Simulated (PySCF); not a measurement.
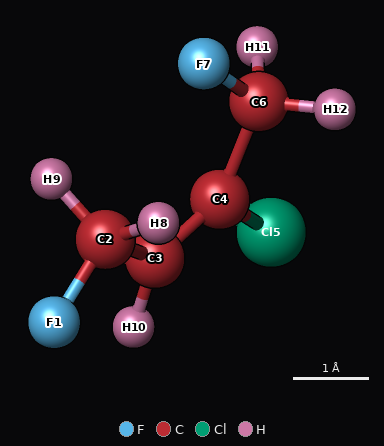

**Figure 1.** The structure (ball-and-stick view, seen at a tilt; atoms are numbered from 1 in the order of the input). Bond lengths as drawn: C–C 1.32 to 1.50 Å, C–Cl 1.73 Å, C–F 1.37 Å and C–H 1.08 to 1.10 Å.

# C$_{4}$H$_{5}$ClF$_{2}$: excited-state calculation

System: C$_{4}$H$_{5}$ClF$_{2}$.
Method: TDA BLYP/pcSseg-0, vertical, IEF-PCM chloroform (non-equilibrium linear response), core orbitals frozen in the response (PySCF 2.14.0).

The geometry comes from this level: GFN2-xTB. It belongs to a series of runs on one base structure; here: solvent chloroform; BLYP/pcSseg-0; 25 states, TDA; guess huckel.

Input
```
{"job": {"kind": "uv", "xc": "BLYP", "basis": "pcSseg-0", "solvent": "chloroform", "nstates": 25, "ntriplets": 5, "tda": true, "scf": {"guess": "huckel"}}, "charge": 0, "multiplicity": 1}
F      2.015628     1.234259     1.609728
C      1.203623     0.292464     1.033776
C      0.428567     0.918884    -0.082811
C     -0.561963     0.351098    -0.753987
Cl    -1.370147     1.217392    -2.019814
C     -1.142160    -1.020870    -0.569558
F     -0.342864    -1.824184     0.199121
H      0.553548    -0.096973     1.823944
H      1.854167    -0.511999     0.672005
H      0.739480     1.922677    -0.332522
H     -1.260352    -1.518308    -1.538617
H     -2.116327    -0.965126    -0.067290
```

The first line tells a small driver script what to run in PySCF; the rest is the geometry in Å.

Command:
```bash
OMP_NUM_THREADS=1 python <driver script> task.json out
```

The program's output
```
final grid: 106648 points
cycle   1  E = -795.5765498682  dE =  1.545e+01  |g| = 8.362e+00  |ddm| = 1.615e+01
cycle   2  E = -770.3022349152  dE =  2.527e+01  |g| = 9.261e+00  |ddm| = 2.688e+01
cycle   3  E = -802.0144148020  dE = -3.171e+01  |g| = 5.215e+00  |ddm| = 2.515e+01
cycle   4  E = -807.4577619876  dE = -5.443e+00  |g| = 5.134e+00  |ddm| = 1.030e+01
cycle   5  E = -813.0638785262  dE = -5.606e+00  |g| = 2.006e+00  |ddm| = 5.379e+00
cycle   6  E = -813.0675311915  dE = -3.653e-03  |g| = 1.571e+00  |ddm| = 3.112e+00
cycle   7  E = -813.7240705143  dE = -6.565e-01  |g| = 8.777e-01  |ddm| = 2.518e+00
cycle   8  E = -813.8385570856  dE = -1.145e-01  |g| = 3.924e-01  |ddm| = 1.003e+00
cycle   9  E = -813.8663947385  dE = -2.784e-02  |g| = 1.911e-01  |ddm| = 7.325e-01
cycle  10  E = -813.8740030146  dE = -7.608e-03  |g| = 4.780e-02  |ddm| = 2.461e-01
cycle  11  E = -813.8744736751  dE = -4.707e-04  |g| = 1.215e-02  |ddm| = 5.759e-02
cycle  12  E = -813.8745034270  dE = -2.975e-05  |g| = 2.856e-03  |ddm| = 1.588e-02
cycle  13  E = -813.8745053455  dE = -1.918e-06  |g| = 5.850e-04  |ddm| = 4.547e-03
cycle  14  E = -813.8745054169  dE = -7.140e-08  |g| = 2.183e-04  |ddm| = 7.674e-04
cycle  15  E = -813.8745054276  dE = -1.076e-08  |g| = 6.516e-05  |ddm| = 2.944e-04
cycle  16  E = -813.8745054287  dE = -1.048e-09  |g| = 8.501e-06  |ddm| = 9.433e-05
cycle  17  E = -813.8745054287  dE = -2.296e-11  |g| = 1.455e-06  |ddm| = 1.122e-05
converged SCF energy = -813.8745054287

Static polarisability (au): isotropic 56.542, principal 35.127 54.352 80.146

Singlet excitations
state   eV       nm        f      main configurations
  1   6.1847    200.5   0.19693   H->L 0.54, H-2->L 0.29
  2   6.2571    198.1   0.02178   H->L+1 0.91
  3   6.4174    193.2   0.00103   H-1->L 0.98
  4   6.7249    184.4   0.01286   H-3->L 0.83, H-2->L 0.15
  5   6.8631    180.7   0.05173   H-4->L 0.47, H-2->L 0.30, H-3->L 0.09
  6   7.0283    176.4   0.13309   H-4->L 0.49, H-2->L 0.20, H->L 0.13
  7   7.5024    165.3   0.00082   H-5->L 0.99
  8   7.6107    162.9   0.00700   H-2->L+1 0.92
  9   7.6439    162.2   0.02687   H-1->L+1 0.81, H-3->L+1 0.08
 10   7.6985    161.0   0.02307   H->L+2 0.89
 11   7.9170    156.6   0.03145   H-4->L+1 0.47, H-3->L+1 0.43
 12   8.0744    153.6   0.05887   H-4->L+1 0.48, H-3->L+1 0.39
 13   8.3376    148.7   0.00273   H->L+3 0.98
 14   8.6707    143.0   0.02439   H-5->L+1 0.94
 15   8.9281    138.9   0.20139   H-6->L 0.61, H->L+4 0.11
 16   9.0606    136.8   0.01254   H-1->L+2 0.90
 17   9.0992    136.3   0.01691   H->L+4 0.49, H->L+5 0.28, H->L+6 0.08
 18   9.1292    135.8   0.01142   H->L+5 0.31, H->L+4 0.27, H-2->L+2 0.17
 19   9.1746    135.1   0.03120   H-2->L+2 0.74, H->L+6 0.15
 20   9.2018    134.7   0.04181   H->L+6 0.56, H->L+5 0.30
 21   9.2313    134.3   0.00924   H-7->L 0.81
 22   9.3308    132.9   0.00922   H-3->L+2 0.84, H-6->L+1 0.10
 23   9.3550    132.5   0.00488   H-6->L+1 0.74, H-7->L 0.09
 24   9.5026    130.5   0.00903   H-4->L+2 0.96
 25   9.7032    127.8   0.02577   H-1->L+3 0.97

Triplet excitations (Tamm-Dancoff, eV): 4.1934 5.8269 6.2806 6.3692 6.5035
```

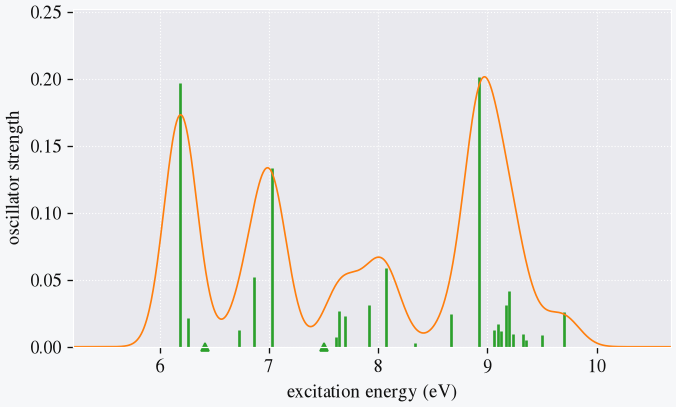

**Figure 2.** Computed excitations as sticks (degenerate states added up, dark ones marked on the axis), with a Gaussian envelope of 0.35 eV full width at half maximum, scaled to the tallest. Of the 25 states the lowest lies at 6.18 eV (f = 0.197); the strongest line is at 8.93 eV, or 139 nm (f = 0.201).

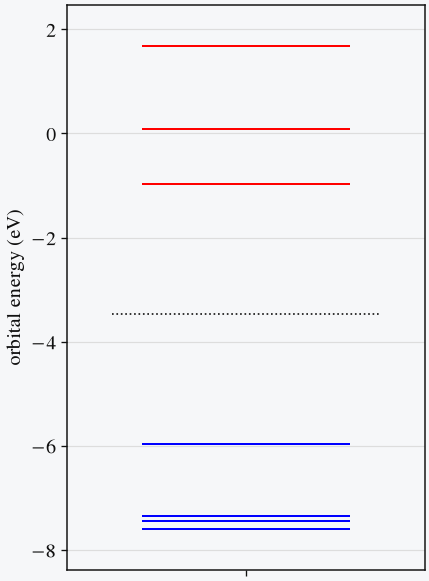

**Figure 3.** Orbital energies near the frontier; the dotted line parts filled from empty levels, and levels within 0.02 eV of each other stand side by side. Highest filled −5.96 eV, lowest empty −0.98 eV, 4.98 eV apart.

Results in brief

- outcome: converged
- total energy: −813.874505 hartree
- HOMO: −5.96 eV
- LUMO: −0.98 eV
- dipole moment: 2.09 D
- mean polarisability: 56.54 a.u.
- lowest singlet excitation: 6.18 eV
- hardware: 1 CPU thread, shared host
- wall time: 7.4 s
- peak memory: 0.54 GiB

Remarks

Settings chosen away from the usual ones: solvent chloroform; BLYP/pcSseg-0; 25 states, TDA; guess huckel.

Hardware used: one thread of Arm Neoverse V2. The machine was shared with other jobs.
